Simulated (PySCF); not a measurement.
Run report: C₆H₄F₃O (charge +1), spin–spin coupling calculation

System: C₆H₄F₃O, charge +1, SMILES FC(F)(F)c1cccc[o+]1.
Method: PBE0/6-31G* indirect spin-spin coupling, non-relativistic, gas phase (PySCF 2.14.0).

The geometry comes from this level: GFN2-xTB. Figures and captions count atoms from 1; the log counts them from 0 in places.

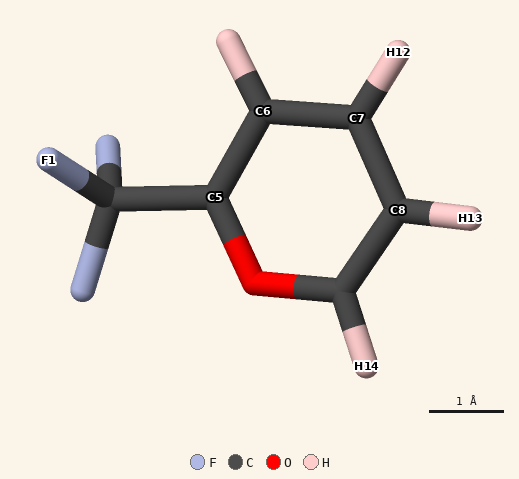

*The structure as given in the input (stick view, seen at a tilt; atoms are numbered from 1 in the order of the input).*

Bond lengths as drawn: C–C 1.38 to 1.54 Å, C–F 1.32 to 1.33 Å, C–H 1.08 to 1.09 Å and C–O 1.31 Å.

Input file
```
{"job": {"kind": "j", "xc": "PBE0", "basis": "6-31G*"}, "charge": 1, "multiplicity": 1}
F      2.582879     0.249962    -1.356259
C      2.213645    -0.066516    -0.119148
F      2.711802     0.844859     0.709259
F      2.703864    -1.251644     0.190695
C      0.674345    -0.062909    -0.025164
C     -0.076142     1.079493    -0.219926
C     -1.465395     0.967216    -0.115672
C     -2.024021    -0.276210     0.175764
C     -1.170843    -1.350174     0.349405
O      0.124229    -1.222129     0.247605
H      0.406578     2.020910    -0.443257
H     -2.093710     1.835806    -0.259767
H     -3.091935    -0.408820     0.265737
H     -1.495973    -2.360319     0.578564
```

The first line tells a small driver script what to run in PySCF; the rest is the geometry in Å.

Hardware: 1 CPU thread, shared host.

Command:
```bash
OMP_NUM_THREADS=1 python <driver script> task.json out
```

The program's output
```
coarse grid: 13344 points
cycle   1  E = -604.7233411887  dE =  2.389e+00  |g| = 9.903e-01  |ddm| = 3.979e+00
cycle   2  E = -604.4776269114  dE =  2.457e-01  |g| = 1.576e+00  |ddm| = 1.668e+00
cycle   3  E = -604.9043325205  dE = -4.267e-01  |g| = 1.232e-01  |ddm| = 1.067e+00
cycle   4  E = -604.9062286717  dE = -1.896e-03  |g| = 8.906e-02  |ddm| = 1.820e-01
cycle   5  E = -604.9082267006  dE = -1.998e-03  |g| = 1.406e-02  |ddm| = 7.981e-02
cycle   6  E = -604.9082583816  dE = -3.168e-05  |g| = 6.302e-03  |ddm| = 1.387e-02
cycle   7  E = -604.9082667141  dE = -8.332e-06  |g| = 1.295e-03  |ddm| = 5.439e-03
final grid: 134760 points
cycle   8  E = -604.8642454043  dE = -2.577e-05  |g| = 1.098e-02  |ddm| = 2.585e-02
cycle   9  E = -604.8642075493  dE =  3.786e-05  |g| = 1.766e-02  |ddm| = 2.046e-02
cycle  10  E = -604.8642693933  dE = -6.184e-05  |g| = 2.146e-03  |ddm| = 1.338e-02
cycle  11  E = -604.8642704922  dE = -1.099e-06  |g| = 4.216e-04  |ddm| = 2.092e-03
cycle  12  E = -604.8642705264  dE = -3.422e-08  |g| = 1.323e-04  |ddm| = 4.185e-04
cycle  13  E = -604.8642705302  dE = -3.811e-09  |g| = 4.661e-05  |ddm| = 1.413e-04
cycle  14  E = -604.8642705307  dE = -4.886e-10  |g| = 1.505e-05  |ddm| = 5.228e-05
```

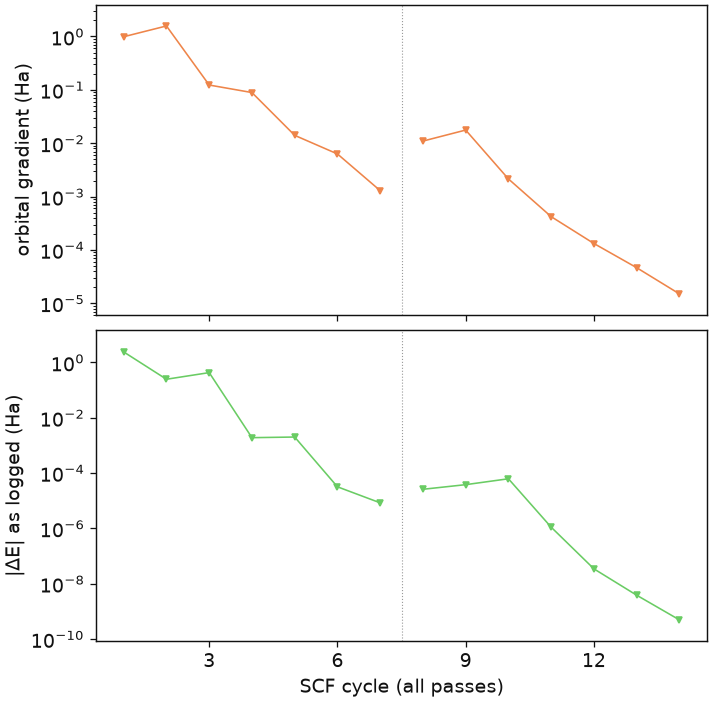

*Convergence of the self-consistent field: orbital gradient and size of the energy change against the SCF cycle. The dotted line marks the change from a coarse to the final integration grid.*

The first 7 cycles use a coarse grid, the final grid takes over at cycle 8, and the field converges after 14 cycles in all.

```
converged SCF energy = -604.8642705307

Indirect spin-spin couplings (Hz)
  i      j    bonds     total        FC       PSO       DSO        SD
  0 F    1 C    1   -266.100  -242.160   -30.596     1.601     5.056
  0 F    2 F    2    157.399   105.094    -1.481    -0.149    53.934
  0 F    3 F    2    127.574    94.287   -13.065    -0.166    46.518
  0 F    4 C    2     42.374    41.637    -0.526     0.311     0.952
  0 F    5 C    3      0.020     0.929    -0.380     0.104    -0.634
  0 F    6 C    4     -0.577    -0.534     0.092    -0.149     0.014
  0 F    7 C    5      0.262     0.576     0.160    -0.187    -0.287
  0 F    8 C    4      1.771     2.063     0.388    -0.258    -0.422
  0 F    9 O    3     -2.536    -3.313    -0.287     0.067     0.997
  0 F   10 H    4     -0.254    -0.615    -0.464     0.746     0.080
  0 F   11 H    5     -0.161     0.058     0.417    -0.691     0.055
  0 F   12 H    6     -0.599    -0.408     0.594    -0.918     0.134
  0 F   13 H    5     -0.901    -0.363     0.714    -1.020    -0.231
  1 C    2 F    1   -264.757  -240.577   -30.777     1.602     4.995
  1 C    3 F    1   -268.614  -241.133   -33.457     1.620     4.356
  1 C   10 H    3      1.967     1.825    -0.203     0.344         -
  1 C   11 H    4      0.911     0.977     0.120    -0.187         -
  1 C   12 H    5      0.492     0.572     0.153    -0.233         -
  2 F    3 F    2    122.908    92.177   -14.699    -0.169    45.598
  2 F    4 C    2     45.687    44.633    -0.299     0.309     1.044
  2 F    5 C    3     -0.433     0.502    -0.559     0.138    -0.514
  2 F    6 C    4     -0.536    -0.453     0.115    -0.147    -0.051
  2 F    8 C    4      2.009     2.052     0.559    -0.269    -0.333
  2 F    9 O    3     -3.521    -3.696    -0.614     0.089     0.700
  2 F   11 H    5     -0.292    -0.037     0.380    -0.660     0.026
  2 F   12 H    6     -0.551    -0.300     0.588    -0.928     0.088
  2 F   13 H    5     -0.734    -0.244     0.758    -1.072    -0.176
  3 F    4 C    2     38.974    36.180     0.729     0.240     1.825
  3 F    5 C    3      5.115     2.322     2.089    -0.299     1.002
  3 F    6 C    4      0.542     1.053    -0.214    -0.261    -0.035
  3 F    7 C    5      0.409     0.430     0.058    -0.225     0.147
  3 F    8 C    4     -0.751    -0.471    -0.058    -0.225     0.003
  3 F    9 O    3     -0.018     0.001     0.669    -0.183    -0.505
  3 F   10 H    4     -0.876    -0.200     0.693    -1.354    -0.015
  3 F   11 H    5      0.608     1.131     0.557    -1.137     0.056
  3 F   12 H    6     -0.459    -0.025     0.547    -0.972    -0.008
  3 F   13 H    5     -0.311    -0.078     0.262    -0.490    -0.005
  4 C   10 H    2      3.479     4.712    -1.222    -0.011         -
  4 C   11 H    3      5.598     5.722     0.252    -0.376         -
  4 C   12 H    4     -2.095    -1.915     0.202    -0.382         -
  4 C   13 H    3      5.784     6.386    -0.027    -0.574         -
  5 C   10 H    1    182.211   181.700    -0.556     1.067         -
  5 C   11 H    2     -1.679    -0.522    -0.894    -0.264         -
  5 C   12 H    3      5.733     5.974     0.229    -0.470         -
  5 C   13 H    4     -1.909    -1.684     0.235    -0.460         -
  6 C   10 H    2     -3.313    -2.053    -0.978    -0.282         -
  6 C   11 H    1    175.679   175.763    -0.921     0.837         -
  6 C   12 H    2     -3.107    -1.807    -0.952    -0.347         -
  6 C   13 H    3      4.133     4.352     0.292    -0.511         -
  7 C   10 H    3      5.385     5.620     0.228    -0.463         -
  7 C   11 H    2     -1.470    -0.288    -0.858    -0.324         -
  7 C   12 H    1    180.198   179.718    -0.409     0.889         -
  7 C   13 H    2      4.634     5.705    -0.705    -0.366         -
  8 C   10 H    4     -1.742    -1.566     0.267    -0.442         -
  8 C   11 H    3      5.683     5.833     0.328    -0.478         -
  8 C   12 H    2      4.929     6.183    -0.995    -0.258         -
  8 C   13 H    1    208.595   208.259    -0.693     1.029         -
  9 O   10 H    3     -1.990    -2.358     0.108     0.259         -
  9 O   11 H    4      0.755     0.701    -0.182     0.236         -
  9 O   12 H    3     -2.762    -3.149     0.114     0.274         -
  9 O   13 H    2    -17.664   -19.117     1.356     0.097         -
 10 H   11 H    3      7.655     7.987    -0.057    -0.275         -
 10 H   13 H    5      0.346     1.142     1.107    -1.903         -
 11 H   12 H    3      7.466     7.881     0.078    -0.492         -
 11 H   13 H    4      0.677     1.481     1.082    -1.886         -
 12 H   13 H    3      3.977     4.384     0.120    -0.526         -
```

Summary

| quantity | value |
| --- | --- |
| outcome | converged |
| total energy | −604.864271 hartree |
| HOMO | −14.12 eV |
| LUMO | −8.17 eV |
| wall time | 33 s |
| peak memory | 0.85 GiB |

Remarks

Settings chosen away from the usual ones: PBE0/6-31G*.

Hardware used: one thread of Arm Neoverse V1. The machine was shared with other jobs.
